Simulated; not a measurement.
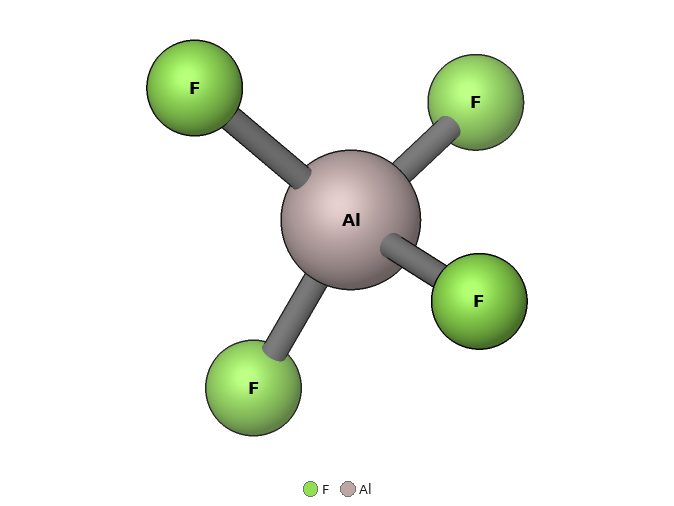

The species has charge −1 and is a spin singlet. Computed geometry: PBE0-D4/def2-TZVPD optimisation. No frequency run is at hand to confirm it as a minimum. Properties computed with RKS PBE0-D4/def2-TZVPPD.

Q: Give the HOMO energy (Kohn–Sham orbital) at this level.

A: −5.43 eV.

The PBE0-D4/def2-TZVPPD run behind this (5 atoms in its input) took 3.7 s on 2 threads of AMD EPYC 7R13. The host was shared, so the time is rough. The program was a development build.
